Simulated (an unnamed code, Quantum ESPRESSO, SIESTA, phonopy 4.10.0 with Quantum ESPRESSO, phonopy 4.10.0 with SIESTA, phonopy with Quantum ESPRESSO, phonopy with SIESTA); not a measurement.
# Bi (P-3m1): converging finite-displacement phonons

Which setting is enough for the force constants of Bi (P-3m1)?

Method: DFT LDA, scalar-relativistic, plane waves, JTH PAW pseudopotentials (first level), in Quantum ESPRESSO 7.5.

### 1. The starting structure

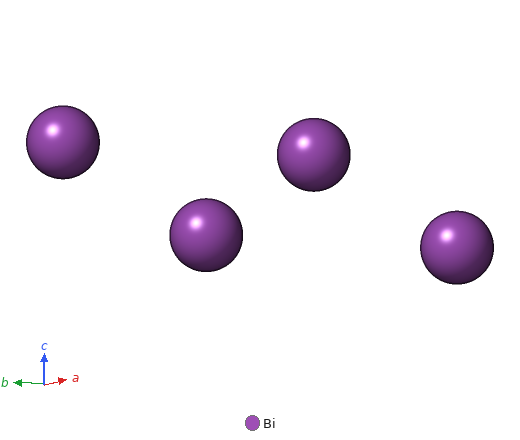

The cell as given, from a free direction (bismuth purple). 1×2×1 cells are drawn.

The cell holds 2 atoms: 2 Bi. Its edges and angles: a = 4.330 Å, b = 4.330 Å, c = 20.000 Å, α = 90.0°, β = 90.0°, γ = 120.0°. Vacuum lies along c.

### 2. A first look

A cheap run with smearing and empty bands tells whether the crystal has a gap, which sets the smearing width and the k meshes later on.

This step: DFT LDA, scalar-relativistic, plane waves, PAW; PAW set soft_1 (unnamed code).

The input, input.yaml:

```yaml
crystal:
  lattice:
    - [4.33, 0.0, 0.0]
    - [-2.165, 3.74989, 0.0]
    - [0.0, 0.0, 20.0]
  atoms:
    - { symbol: Bi, position: [0.333333, 0.666667, 0.54325] }
    - { symbol: Bi, position: [0.666667, 0.333333, 0.45675] }
kpoints:
  mp_grid: { grid: [6, 6, 1] }
hamiltonian:
  xc: lda
  pseudopotentials: { kind: paw, paw: { folder: soft_1 }, xc_functional: pbe }
scf:
  occupations: { method: gaussian, width: 0.1 }
output:
  forces: true
  stress: true
  eigenvalues: true
```

Launch:

```bash
dft run input.yaml --threads 4 --pin off --max-ram 9216MiB --backend cpu --events-out ev --progress --plain --runs-dir out
```

Numbers of over 12 decimals in the logs are rounded to 6 here.

What it wrote:

```text
Warning: the atoms were moved onto the symmetric positions of the space group found under crystal.symmetry.tolerance 1.0e-5 (fractional; no operation is sought that the atoms, as they stand in a round, miss by more than twice it, and no atom is moved by as much as it), and the run uses the moved positions. Before a round's move an operation carried an atom to 4.33e-6 Å from where it should land, the largest such dist [...]
Engine: dft, aarch64-unknown-linux-gnu
Pseudopotentials: kind: paw
Pseudopotential: Bi, paw, valence charge 15, recommended cutoff 420 eV (normal), soft_1/Bi.paw
Functional definition: SPW92
  exchange = slater_x
  correlation = pw_c
Crystal: 2 atoms, lattice volume = 324.740 Å³
Basis set: ecut = 420 eV, 6373 PW (Γ)
Bands: 19, of which v1, the nominal top of the filled ones, is band 15 counted from 1 (14 counted from 0)
Symmetry: 12 space group operations
[...]
E_ewald      = 3113.727239
  E_core_change = -0.009642  (= ΣΔE_core)
  E_smearing   = -0.000006  (= −TS)
  E_closure    = -0.000000  (closes the sum)
  Σ components = -24175.085035   (vs F -24175.085035, Δ=0.00e0)
--- Forces (eV/Å), atoms counted from 1 ---
  atom   1  Bi    -0.00000000    -0.00000000    -0.51119893
  atom   2  Bi     0.00000000     0.00000000     0.51119893
  max |Σ_I F_I| component: 2.22e-16 eV/Å
--- Stress (GPa, compression-positive) ---
       -0.620447       0.000000       0.000000
       -0.000000      -0.620447       0.000000
       -0.000000       0.000000      -0.436476
  P = ⅓ Tr σ = -0.5591 GPa (-5.591 kbar)
--- Band table (eV; the first three rows and the last of 7) ---
  k-point 0: bands = [... 11 lower, -9.9922, -2.2484, -1.4316, -1.4316, -0.9189, 1.1000, 1.1000, 2.5441]
  k-point 1: bands = [... 11 lower, -10.0979, -3.1450, -2.2056, -1.9238, -0.2181, 0.9809, 1.4761, 2.8711]
  k-point 2: bands = [... 11 lower, -10.5572, -4.3037, -2.6440, -2.5964, -0.5097, 1.2026, 1.7262, 3.4384]
  k-point 6: bands = [... 11 lower, -11.6922, -4.6216, -3.4310, -3.4310, -0.1258, 1.5447, 1.5447, 4.6397]
[key lines of the parts left out:]
SCF converged after 7 iterations
Free energy (F): -24175.085035 eV
Fermi energy:    -1.168901 eV
```

Wall time 0.89 s (4 threads of Arm Neoverse V1, shared host); peak memory 0.46 GiB; 2.8 s of CPU time.

Worked out from the results:

- gap on the k-mesh: 0.5126 eV
- area per atom: 8.119 Å²

A gap of 0.51 eV opens on this mesh, so the crystal is taken as an insulator.

### 3. Relaxing the cell, Quantum ESPRESSO LDA

A level has its own equilibrium cell, which is sought here; levels that aren't relaxed below take the first one's cell. Plane waves with JTH PAW potentials: the basis doesn't move with the atoms and converges with the cutoff.

This step: DFT LDA, scalar-relativistic, plane waves, JTH PAW pseudopotentials (Quantum ESPRESSO 7.5).

The input, relax.py:

```python
import os
import numpy as np
from ase.io import read, write
from ase.calculators.espresso import Espresso, EspressoProfile
from ase.constraints import FixSymmetry
from ase.optimize import BFGS
from ase.filters import FrechetCellFilter

def calculator(label):
    return Espresso(profile=EspressoProfile(command='mpirun -n 4 pw.x -nk 4', pseudo_dir=os.path.abspath('pseudo')), directory=label,
                    pseudopotentials={'Bi': 'Bi.upf'}, kpts=(9, 9, 1),
                    input_data=dict(ecutwfc=54.0, ecutrho=270.0, occupations='smearing', smearing='gaussian', degauss=0.002, conv_thr=1e-10,
                                    mixing_beta=0.7, electron_maxstep=200, tprnfor=True, tstress=True, disk_io='none'))

atoms = read('POSCAR')
atoms.set_constraint(FixSymmetry(atoms, symprec=1e-3))
atoms.calc = calculator('relax')
opt = BFGS(FrechetCellFilter(atoms, mask=[1, 1, 0, 0, 0, 1]), trajectory='relax.traj')
if not opt.run(fmax=0.002, steps=80):
    raise RuntimeError('relaxation not converged')
print('cell', atoms.cell.cellpar().round(4), 'volume per atom', round(atoms.get_volume() / len(atoms), 4))
```

The input, POSCAR:

```
Bi
 1.0000000000000000
     4.3300000000000001    0.0000000000000000    0.0000000000000000
    -2.1650000000000000    3.7498900000000002    0.0000000000000000
     0.0000000000000000    0.0000000000000000   20.0000000000000000
 Bi 
   2
Direct
  0.3333330000000000  0.6666670000000000  0.5432500000000000
  0.6666670000000000  0.3333330000000000  0.4567500000000000
```

Launch:

```bash
python relax.py
```

What it wrote:

```text
[banners, grids, parts of the stress and lines that vanish by symmetry left out]
[clock times left out]
Step          Energy          fmax
BFGS:    0   -24042.903993        0.775075
BFGS:    1   -24042.922710        0.621901
BFGS:    2   -24042.942655        0.267649
BFGS:    3   -24042.944540        0.189131
[...]
BFGS:    7   -24042.946457        0.003850
BFGS:    8   -24042.946497        0.000833
cell [  4.1796   4.1796  20.      90.      90.     120.    ] volume per atom 151.2844
```

Step by step:

```tsv
step	energy less that of the first step (eV)	largest force (eV/Å)	volume (Å³)
1	0.0000	0.4833	324.74
2	-0.0187	0.3132	321.16
3	-0.0387	0.2676	309.25
4	-0.0405	0.1891	309.49
5	-0.0436	0.0210	307.42
6	-0.0434	0.0358	304.41
7	-0.0427	0.0163	302.83
8	-0.0425	0.0039	302.50
9	-0.0425	0.0003	302.57
```

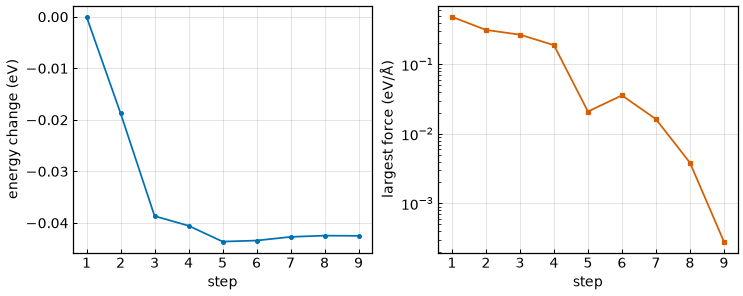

Energy and largest force along the relaxation.

```tsv
cell as run	before	after	change
a (Å)	4.330	4.180	-3.5 %
b (Å)	4.330	4.180	-3.5 %
```

The relaxed structure:

```cif
data_structure
_symmetry_space_group_name_H-M 'P 1'
_symmetry_Int_Tables_number 1
_cell_length_a 4.1796
_cell_length_b 4.1796
_cell_length_c 20.0000
_cell_angle_alpha 90.000
_cell_angle_beta 90.000
_cell_angle_gamma 120.000
_cell_volume 302.57
loop_
_atom_site_label
_atom_site_type_symbol
_atom_site_fract_x
_atom_site_fract_y
_atom_site_fract_z
_atom_site_occupancy
Bi1 Bi 0.33333 0.66667 0.54322 1
Bi2 Bi 0.66667 0.33333 0.45678 1
```

Worked out from the results:

```
area per atom : 7.564 Å²
```

The cutoff is raised for this step, since the stress converges more slowly than the forces and a low one would shrink the cell.

### 4. Displaced cells, Quantum ESPRESSO LDA (own cell)

At the zone centre all cells move alike, so single atoms of the unit cell are moved, by 0.02 Å along the few directions that symmetry leaves unlike. A plane-wave run of another program serves as the yardstick of the series.

The input, forces.py:

```python
import os
import numpy as np
from ase.io import read, write
from ase.calculators.espresso import Espresso, EspressoProfile
from glob import glob

def calculator(label):
    return Espresso(profile=EspressoProfile(command='mpirun -n 4 pw.x -nk 4', pseudo_dir=os.path.abspath('pseudo')), directory=label,
                    pseudopotentials={'Bi': 'Bi.upf'}, kpts=(9, 9, 1),
                    input_data=dict(ecutwfc=40.0, ecutrho=200.0, occupations='smearing', smearing='gaussian', degauss=0.002, conv_thr=1e-10,
                                    mixing_beta=0.7, electron_maxstep=200, tprnfor=True, tstress=False, disk_io='none'))

forces = []
for name in sorted(glob('POSCAR-*')):
    atoms = read(name, format='vasp')
    atoms.calc = calculator(name.replace('POSCAR', 'disp'))
    forces.append(atoms.get_forces())
    print(name, 'energy', round(atoms.get_potential_energy(), 6), 'eV  largest force', round(float(abs(forces[-1]).max()), 5), 'eV/A', flush=True)
np.save('forces.npy', np.array(forces))
```

The input, POSCAR:

```
Bi
 1.0000000000000000
     4.1795713946128075    0.0000000000000000    0.0000000000000000
    -2.0897856973064037    3.6196150046654458    0.0000000000000000
     0.0000000000000000    0.0000000000000000   20.0000000000000000
 Bi 
   2
Direct
  0.3333333333333334  0.6666666666666666  0.5432156000000000
  0.6666666666666666  0.3333333333333334  0.4567844000000000
```

The input, displace.py:

```python
import phonopy
from phonopy.interface.calculator import read_crystal_structure, write_supercells_with_displacements

cell, info = read_crystal_structure('POSCAR', interface_mode='vasp')
ph = phonopy.Phonopy(cell, supercell_matrix=[1, 1, 1], primitive_matrix='P')
ph.generate_displacements(distance=0.02, is_diagonal=False)
write_supercells_with_displacements('vasp', ph.supercell, ph.supercells_with_displacements)
ph.save('phonopy_disp.yaml')
print(len(ph.supercells_with_displacements), 'displaced supercells of', len(ph.supercell), 'atoms')
```

Launch:

```bash
python displace.py
python forces.py
```

What it wrote:

```text
POSCAR-001 energy -24042.894707 eV  largest force 0.10945 eV/A
POSCAR-002 energy -24042.894119 eV  largest force 0.16834 eV/A
POSCAR-003 energy -24042.894063 eV  largest force 0.17379 eV/A
```

The largest force components lie between 0.11 and 0.17 eV/Å. The forces are taken at 40 Ry, well under the cutoff of the relaxation, so they carry a larger basis error.

### 5. Force constants by phonopy, Quantum ESPRESSO LDA (own cell)

Forces over shifts give the constants, symmetry fills in the rest, and the drift of the forces is removed so that the acoustic modes vanish at Γ.

The input, phonons.py:

```python
import numpy as np
import phonopy

ph = phonopy.load('phonopy_disp.yaml', produce_fc=False, is_nac=False)
f = np.load('forces.npy')
ph.forces = f - f.mean(axis=1, keepdims=True)
ph.produce_force_constants()
ph.symmetrize_force_constants()
ph.run_qpoints([[0, 0, 0]])
print('THz', np.round(ph.qpoints.frequencies[0], 3))
ph.set_irreps([0, 0, 0], degeneracy_tolerance=0.05)
ph.show_irreps()
```

Launch:

```bash
python phonons.py
```

What it wrote:

```text
THz [-0.    -0.     0.     3.578  3.578  4.473]

-------------------------------
  Irreducible representations
-------------------------------
q-point: [0. 0. 0.]
Point group: -3m
Point group at q-point: -3m

Original rotation matrices:

     1         2         3         4         5         6
 --------  --------  --------  --------  --------  --------
  1  0  0  -1  0  0   0 -1  0   0  1  0  -1  1  0   1 -1  0
  0  1  0   0 -1  0   1 -1  0  -1  1  0  -1  0  0   1  0  0
  0  0  1   0  0 -1   0  0  1   0  0 -1   0  0  1   0  0 -1

     7         8         9        10        11        12
 --------  --------  --------  --------  --------  --------
  0  1  0   0 -1  0   1 -1  0  -1  1  0  -1  0  0   1  0  0
  1  0  0  -1  0  0   0 -1  0   0  1  0  -1  1  0   1 -1  0
  0  0 -1   0  0  1   0  0 -1   0  0  1   0  0 -1   0  0  1

Transformation matrix:

 1.000  0.000  0.000
 0.000  1.000  0.000
 0.000  0.000  1.000

Rotation matrices after transformation matrix:

     E         i        C3        S6        C3        S6
 --------  --------  --------  --------  --------  --------
  1  0  0  -1  0  0   0 -1  0   0  1  0  -1  1  0   1 -1  0
  0  1  0   0 -1  0   1 -1  0  -1  1  0  -1  0  0   1  0  0
  0  0  1   0  0 -1   0  0  1   0  0 -1   0  0  1   0  0 -1

    C2'       sgd       C2'       sgd       C2'       sgd
 --------  --------  --------  --------  --------  --------
  0  1  0   0 -1  0   1 -1  0  -1  1  0  -1  0  0   1  0  0
  1  0  0  -1  0  0   0 -1  0   0  1  0  -1  1  0   1 -1  0
  0  0 -1   0  0  1   0  0 -1   0  0  1   0  0 -1   0  0  1

Character table:

  1 (  -0.000): Not found. Try adjusting tolerance value in IRREPS.
    ( 3,   0.0) ( 3, 180.0) ( 0,   0.0) ( 0,   0.0) ( 0,   0.0) ( 0,   0.0)
    ( 1, 180.0) ( 1,   0.0) ( 1, 180.0) ( 1,   0.0) ( 1, 180.0) ( 1,   0.0)

  4 (   3.578): Eg
    ( 2,   0.0) ( 2,   0.0) ( 1, 180.0) ( 1, 180.0) ( 1, 180.0) ( 1, 180.0)
    ( 0,   0.0) ( 0,   0.0) ( 0,   0.0) ( 0,   0.0) ( 0,   0.0) ( 0,   0.0)

  6 (   4.473): A1g
    ( 1,   0.0) ( 1,   0.0) ( 1,   0.0) ( 1,   0.0) ( 1,   0.0) ( 1,   0.0)
    ( 1,   0.0) ( 1,   0.0) ( 1,   0.0) ( 1,   0.0) ( 1,   0.0) ( 1,   0.0)
```

Numbers from this step:

```yaml
highest_optical_zone_centre_mode_no_lo_to_term: 149.2 cm⁻¹
lowest_optical_zone_centre_mode: 119.3 cm⁻¹
```

No LO-TO term; unit eigenvectors of the mass-weighted matrix. Modes at Γ:

```tsv
mode	frequency (cm⁻¹)
1	0.0
2	0.0
3	0.0
4	119.3
5	119.3
6	149.2
```

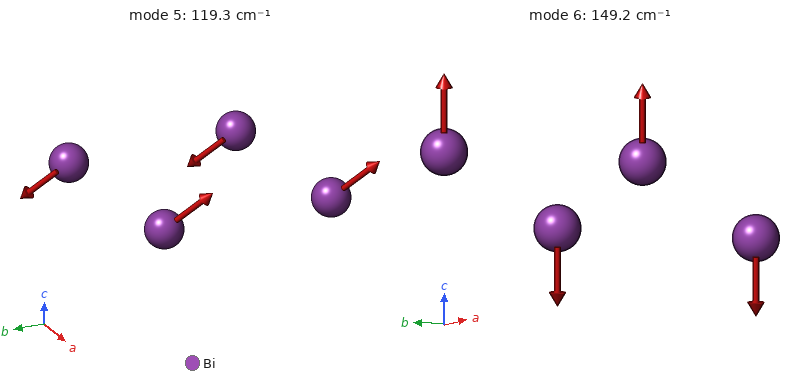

Displacement patterns of modes 5 and 6 at Γ; arrows are exaggerated. 1×2×1 cells are drawn.

The lowest optical mode at Γ lies at 119 cm⁻¹.

### 6. Displaced cells, shift 0.02 Å

A small shift can drown in the noise of the forces and a large one picks up anharmonic terms, so the shift is scanned. Strictly confined atomic orbitals (DZ) keep the basis small; forces then carry an error of the basis and a ripple from the real-space grid.

This step: DFT LDA, numerical atomic orbitals (DZ), PseudoDojo norm-conserving pseudopotentials converted to PSML (SIESTA 5.4.2).

The input, forces.py:

```python
import os
import numpy as np
from ase.io import read, write
from ase.units import Rydberg
from ase.calculators.siesta import Siesta
from ase.calculators.siesta.parameters import Species
from glob import glob

def calculator(label):
    return Siesta(label='siesta', directory=label, command='mpirun -n 4 siesta < PREFIX.fdf > PREFIX.out', xc='PW92', basis_set='DZ',
                  energy_shift=0.002 * Rydberg, mesh_cutoff=800 * Rydberg, spin='non-polarized', pseudo_path=os.path.abspath('pseudo'), symlink_pseudos=True,
                  species=[Species(symbol=e, basis_set='DZ', pseudopotential=e + '.psml') for e in ['Bi']],
                  fdf_arguments={'kgrid.MonkhorstPack': ['9 0 0 0.0', '0 9 0 0.0', '0 0 1 0.0'], 'SCF.DM.Tolerance': 1e-6, 'MaxSCFIterations': 200, 'SCF.MustConverge': True,
                                 'ElectronicTemperature': '0.01 eV', 'SCF.Mixer.Weight': 0.2, 'SCF.Mixer.History': 8, 'Diag.ParallelOverK': True,
                                 'Grid.CellSampling': ['0.5 0.5 0.0', '0.5 0.0 0.5', '0.0 0.5 0.5']})

forces = []
for name in sorted(glob('POSCAR-*')):
    atoms = read(name, format='vasp')
    atoms.calc = calculator(name.replace('POSCAR', 'disp'))
    forces.append(atoms.get_forces())
    print(name, 'energy', round(atoms.get_potential_energy(), 6), 'eV  largest force', round(float(abs(forces[-1]).max()), 5), 'eV/A', flush=True)
np.save('forces.npy', np.array(forces))
```

POSCAR is that of step 4.

displace.py is that of step 4.

Launch:

```bash
python displace.py
python forces.py
```

What it wrote:

```text
POSCAR-001 energy -4456.533414 eV  largest force 0.68366 eV/A
POSCAR-002 energy -4456.546526 eV  largest force 0.50653 eV/A
POSCAR-003 energy -4456.519263 eV  largest force 0.85957 eV/A
```

The largest force components lie between 0.51 and 0.86 eV/Å.

### 7. From forces to phonons, shift 0.02 Å

phonons.py is that of step 5.

Launch:

```bash
python phonons.py
```

What it wrote:

```text
THz [-0.    -0.     0.     3.817  3.817  4.543]

-------------------------------
  Irreducible representations
-------------------------------
q-point: [0. 0. 0.]
Point group: -3m
Point group at q-point: -3m

Original rotation matrices:

     1         2         3         4         5         6
 --------  --------  --------  --------  --------  --------
  1  0  0  -1  0  0   0 -1  0   0  1  0  -1  1  0   1 -1  0
  0  1  0   0 -1  0   1 -1  0  -1  1  0  -1  0  0   1  0  0
  0  0  1   0  0 -1   0  0  1   0  0 -1   0  0  1   0  0 -1

     7         8         9        10        11        12
 --------  --------  --------  --------  --------  --------
[...]
Transformation matrix:

 1.000  0.000  0.000
 0.000  1.000  0.000
 0.000  0.000  1.000

Rotation matrices after transformation matrix:

     E         i        C3        S6        C3        S6
 --------  --------  --------  --------  --------  --------
[...]
C2'       sgd       C2'       sgd       C2'       sgd
 --------  --------  --------  --------  --------  --------
[...]
1  0  0  -1  0  0   0 -1  0   0  1  0  -1  1  0   1 -1  0
  0  0 -1   0  0  1   0  0 -1   0  0  1   0  0 -1   0  0  1

Character table:

  1 (  -0.000): Not found. Try adjusting tolerance value in IRREPS.
    ( 3,   0.0) ( 3, 180.0) ( 0,   0.0) ( 0,   0.0) ( 0,   0.0) ( 0,   0.0)
    ( 1, 180.0) ( 1,   0.0) ( 1, 180.0) ( 1,   0.0) ( 1, 180.0) ( 1,   0.0)

  4 (   3.817): Eg
    ( 2,   0.0) ( 2,   0.0) ( 1, 180.0) ( 1, 180.0) ( 1, 180.0) ( 1, 180.0)
    ( 0,   0.0) ( 0,   0.0) ( 0,   0.0) ( 0,   0.0) ( 0,   0.0) ( 0,   0.0)

  6 (   4.543): A1g
    ( 1,   0.0) ( 1,   0.0) ( 1,   0.0) ( 1,   0.0) ( 1,   0.0) ( 1,   0.0)
    ( 1,   0.0) ( 1,   0.0) ( 1,   0.0) ( 1,   0.0) ( 1,   0.0) ( 1,   0.0)
```

The highest optical mode goes from 149.2 cm⁻¹ in the first run to 151.6 cm⁻¹ in the same cell.

### 8. Side by side: Quantum ESPRESSO LDA JTH PAW 40 (own cell) and SIESTA LDA DZ, shift 0.02 A

Modes are matched by rank at each shared wavevector, so modes of unlike symmetry can be paired where their order differs.

Worked out from the results:

- root-mean-square difference: 6.66 cm⁻¹
- largest difference: 7.98 cm⁻¹

Mode numbers are those of the first run; the acoustic modes at Γ are left out. Frequencies side by side, by row:

```tsv
q (reciprocal lattice)	mode	Quantum ESPRESSO LDA JTH PAW 40 (own cell) (cm⁻¹)	SIESTA LDA DZ, shift 0.02 A (cm⁻¹)
0 0 0	4	119.3	127.3
0 0 0	5	119.3	127.3
0 0 0	6	149.2	151.6
```

The largest difference on the solved modes is 8.0 cm⁻¹, 5.3 % of the first level's highest frequency, between 119 and 127 cm⁻¹ as paired by rank.

### 9. Displaced cells, shift 0.001 Å

forces.py is that of step 6.

POSCAR is that of step 6.

displace.py, as its differences from that of step 6:

```diff
@@ -5,3 +5,3 @@
 ph = phonopy.Phonopy(cell, supercell_matrix=[1, 1, 1], primitive_matrix='P')
-ph.generate_displacements(distance=0.02, is_diagonal=False)
+ph.generate_displacements(distance=0.001, is_diagonal=False)
 write_supercells_with_displacements('vasp', ph.supercell, ph.supercells_with_displacements)
```

Launch:

```bash
python displace.py
python forces.py
```

What it wrote:

```text
POSCAR-001 energy -4456.534656 eV  largest force 0.681 eV/A
POSCAR-002 energy -4456.535336 eV  largest force 0.67218 eV/A
POSCAR-003 energy -4456.533974 eV  largest force 0.68983 eV/A
```

The largest force component is 0.69 eV/Å.

### 10. Force constants by phonopy, shift 0.001 Å

phonons.py is that of step 7.

Launch:

```bash
python phonons.py
```

What it wrote:

```text
THz [-0.    -0.     0.     3.806  3.806  4.543]

-------------------------------
  Irreducible representations
-------------------------------
q-point: [0. 0. 0.]
Point group: -3m
Point group at q-point: -3m

Original rotation matrices:

     1         2         3         4         5         6
 --------  --------  --------  --------  --------  --------
  1  0  0  -1  0  0   0 -1  0   0  1  0  -1  1  0   1 -1  0
  0  1  0   0 -1  0   1 -1  0  -1  1  0  -1  0  0   1  0  0
  0  0  1   0  0 -1   0  0  1   0  0 -1   0  0  1   0  0 -1

     7         8         9        10        11        12
 --------  --------  --------  --------  --------  --------
[...]
Transformation matrix:

 1.000  0.000  0.000
 0.000  1.000  0.000
 0.000  0.000  1.000

Rotation matrices after transformation matrix:

     E         i        C3        S6        C3        S6
 --------  --------  --------  --------  --------  --------
[...]
C2'       sgd       C2'       sgd       C2'       sgd
 --------  --------  --------  --------  --------  --------
[...]
1  0  0  -1  0  0   0 -1  0   0  1  0  -1  1  0   1 -1  0
  0  0 -1   0  0  1   0  0 -1   0  0  1   0  0 -1   0  0  1

Character table:

  1 (  -0.000): Not found. Try adjusting tolerance value in IRREPS.
    ( 3,   0.0) ( 3, 180.0) ( 0,   0.0) ( 0,   0.0) ( 0,   0.0) ( 0,   0.0)
    ( 1, 180.0) ( 1,   0.0) ( 1, 180.0) ( 1,   0.0) ( 1, 180.0) ( 1,   0.0)

  4 (   3.806): Eg
    ( 2,   0.0) ( 2,   0.0) ( 1, 180.0) ( 1, 180.0) ( 1, 180.0) ( 1, 180.0)
    ( 0,   0.0) ( 0,   0.0) ( 0,   0.0) ( 0,   0.0) ( 0,   0.0) ( 0,   0.0)

  6 (   4.543): A1g
    ( 1,   0.0) ( 1,   0.0) ( 1,   0.0) ( 1,   0.0) ( 1,   0.0) ( 1,   0.0)
    ( 1,   0.0) ( 1,   0.0) ( 1,   0.0) ( 1,   0.0) ( 1,   0.0) ( 1,   0.0)
```

The highest optical mode goes from 149.2 cm⁻¹ in the first run to 151.6 cm⁻¹ in the same cell.

(Part 1 of 2 ends here.)

[Host names and launcher messages were left out of these logs when they were recorded.]

[Logs are printed without paths, hosts, clocks, repeated set-up lines and the standing remarks that a program may print on its own settings, such as how far it seeks lower states.]

[Hosts, paths, dates, database ids (printed as entryN), source tags and the programs' standing remarks are cut or masked in the printed files.]
